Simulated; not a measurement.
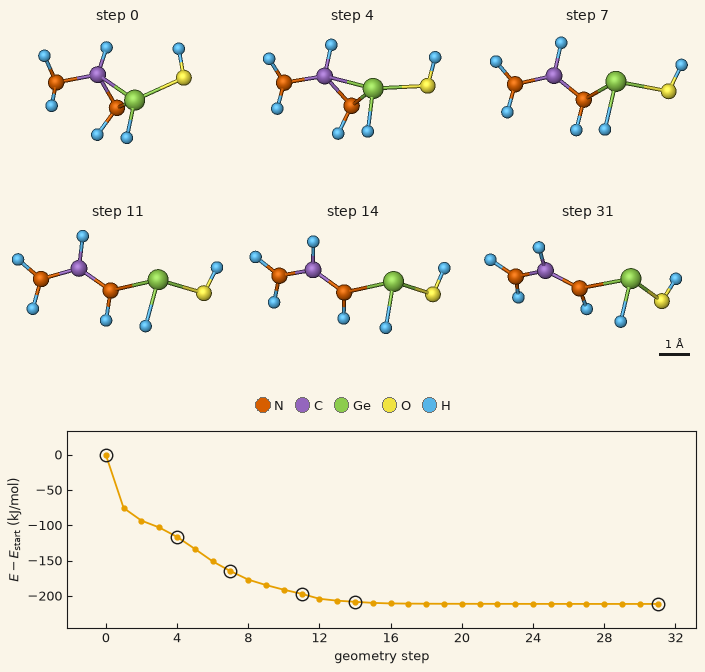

Frames of a relaxation of CH$_{6}$GeN$_{2}$O, marked on the history of the run. The picture is a ball-and-stick view, seen at a tilt.

The run was meant to prepare an end point of a later path (hydrogen shift) calculation, from a guessed geometry; whether the relaxed structure still is that end point isn't judged here.

The calculation used RKS PBE-D4/def2-SVP.

Input
```yaml
crystal:
  periodic: [false, false, false]
  atoms:
    - { symbol: "N", position_ang: [-0.9316, 0.4635, 1.4598] }
    - { symbol: C, position_ang: [-0.5569, -0.429, 0.4023] }
    - { symbol: "N", position_ang: [0.7351, -0.9095, 0.5802] }
    - { symbol: Ge, position_ang: [0.7198, 0.3163, -0.9065] }
    - { symbol: O, position_ang: [0.764, -0.6516, -2.4318] }
    - { symbol: H, position_ang: [-1.916, 0.8929, 1.1633] }
    - { symbol: H, position_ang: [-0.3119, 1.3362, 1.4936] }
    - { symbol: H, position_ang: [-1.2332, -1.1983, 0.0912] }
    - { symbol: H, position_ang: [1.2562, -0.3696, 1.4007] }
    - { symbol: H, position_ang: [1.7213, 1.3987, -0.6375] }
    - { symbol: H, position_ang: [-0.1814, -0.9066, -2.5947] }
basis:
  gaussian: { orbitals: def2-SVP }
hamiltonian:
  xc: pbe
  dispersion: d4
relax:
  f_tol: 0.02
  max_steps: 50
output:
  orbitals: {}
```

Launched with:
```bash
dft run input.yaml --threads 2 --pin off --max-ram 3072MiB --backend cpu --events-out ev --progress --plain --runs-dir out
```

What happens along the run?

Over 31 geometry steps the energy falls by 211.5 kJ/mol. The largest force component goes from 3.8 to 0.016 eV/Å. The forces were under the threshold at step 28 (counted from 0), but the run went on from there. H8 moves most after the best rigid fit: 2.24 Å. Largest moves by element: H 2.24 Å, N 1.33 Å, Ge 1.23 Å, O 1.17 Å, C 0.95 Å. Among the contacts that change: N1–Ge4 2.889 → 4.448 Å, C2–Ge4 1.974 → 3.162 Å, N3–Ge4 1.927 → 2.148 Å, Ge4–H10 1.499 → 1.620 Å. Bonds break, among them: C2–Ge4 (1.97 → 3.16 Å). Among the angles between lasting bonds that change: C2–N3–Ge4 71.0° → 132.0°, O5–Ge4–H10 121.5° → 93.5°, N3–Ge4–H10 108.4° → 86.5°. Cost: 71 s on 2 threads of AMD EPYC 7R43 64-Core Processor (Zen 3), on a shared host, peak memory 0.17 GiB. From step 0 to 4: H11 moves most (0.78 Å), energy −116.5 kJ/mol. From step 4 to 7: Ge and H atoms move most (0.48 Å), energy −48.5 kJ/mol. From step 7 to 11: H7 moves most (0.70 Å), energy −32.2 kJ/mol. From step 11 to 14: H7 moves most (0.50 Å), energy −11.3 kJ/mol. From step 14 to 31: H8 moves most (0.49 Å), energy −3.03 kJ/mol.

```tsv
step	E − E(0), kJ/mol	largest force component, eV/Å
0	0.00	3.8168
1	-75.55	0.9488
2	-93.46	0.7801
3	-103.14	0.8729
4	-116.46	0.9256
5	-133.49	1.1527
6	-151.16	1.3225
7	-164.97	1.1715
8	-177.05	0.7541
9	-184.78	0.8746
10	-191.37	0.4196
11	-197.16	0.4644
12	-204.21	0.3312
13	-206.88	0.3820
14	-208.49	0.6369
16	-210.81	0.1475
17	-211.05	0.0961
18	-211.21	0.0702
19	-211.28	0.0651
20	-211.33	0.0515
21	-211.37	0.0516
22	-211.39	0.0482
23	-211.42	0.0322
24	-211.45	0.0373
25	-211.46	0.0503
27	-211.49	0.0338
28	-211.51	0.0187
29	-211.51	0.0318
30	-211.52	0.0248
31	-211.52	0.0159
```
